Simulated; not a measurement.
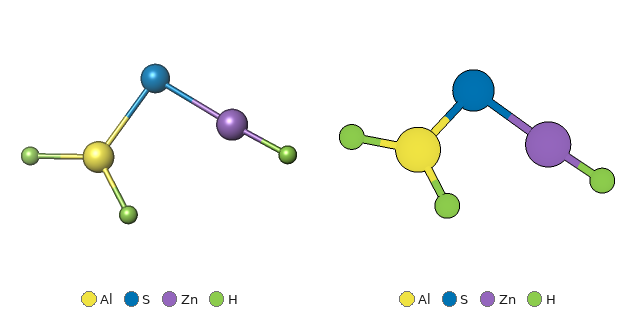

Both panels show the same species.

**What is the molecular formula?**

AlH₃SZn, 6 atoms: 1 aluminium, 3 hydrogen, 1 sulfur and 1 zinc.

**Give the symmetry (Schoenflies symbol).**

Cs.

**Give a SMILES string for it.**

[AlH2][S][ZnH]

**How many bonds of each kind are drawn?**

2 Al–H, 1 Al–S, 1 S–Zn, 1 Zn–H.

The parts below concern this one geometry. Atoms keep their numbers from picture to picture. Computed geometry: PBE0-D4/def2-TZVP optimisation. No frequency run is at hand to confirm it as a minimum.

Geometry

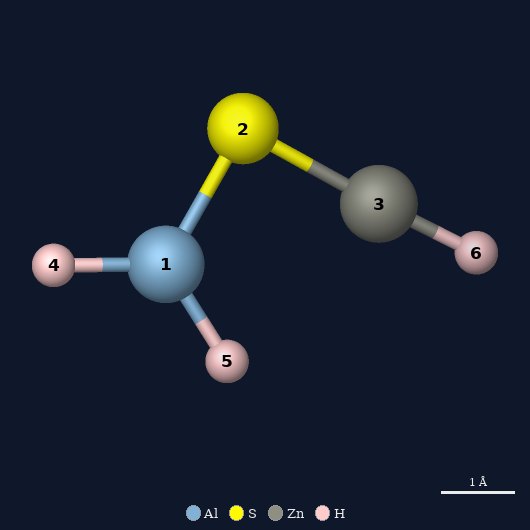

No frequency run is at hand to confirm it as a minimum.

**Describe the coordination of atom 2.**

S2 has 2 neighbours (Al1 at 2.16, Zn3 at 2.18 Å); the arrangement is bent.

**How are the neighbours of atom 3 arranged?**

Zn3 has 2 neighbours (S2 at 2.18, H6 at 1.53 Å); the arrangement is linear.

**Describe the coordination of atom 1.**

Al1 has 3 neighbours (S2 at 2.16, H4 at 1.58, H5 at 1.59 Å); the arrangement is trigonal planar.

Electronic properties

No frequency run is at hand to confirm it as a minimum. Properties computed with RKS PBE0-D4/def2-TZVPP.

Predict the main results.

- HOMO energy (Kohn–Sham orbital): −7.78 eV
- LUMO energy (Kohn–Sham orbital): −1.41 eV
- HOMO–LUMO gap: 6.37 eV

Dipole moment

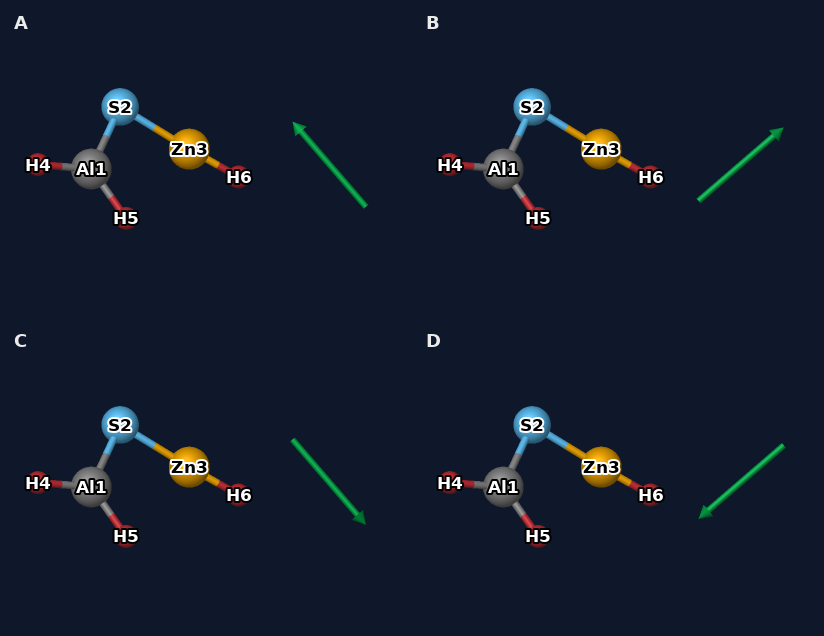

The same molecule four times, each with an arrow. No frequency run is at hand to confirm it as a minimum. Level of theory: RKS PBE0-D4/def2-TZVP.

**Which arrow points along the dipole moment, from the negative to the positive end?**

C. The dipole moment is 0.78 D; it points from the side of H4 to the side of H6 (the outermost atoms at the two ends).

Charges

The questions are on Mulliken charges. No frequency run is at hand to confirm it as a minimum. Level of theory: RKS PBE0-D4/def2-TZVP.

Give the Mulliken charges atom by atom.

| atom | value (e) |
| --- | --- |
| Al1 | 0.33 |
| S2 | −0.37 |
| Zn3 | 0.26 |
| H4 | −0.08 |
| H5 | −0.10 |
| H6 | −0.03 |

Mulliken values depend strongly on the basis set and can even reverse the polarity of a bond.

Wall-clock times with 6 atoms in the input: PBE0-D4/def2-TZVPP, 4.9 s; PBE0-D4/def2-TZVP relaxation, 67 s. They ran on 2 threads of Arm Neoverse V1. Launch command: `dft run in.yaml --threads 2 --pin off --events-out ev --progress --plain --max-ram 4352MiB`. Each time covers all that its run computed. The hosts were shared with other jobs. The program was a development build.
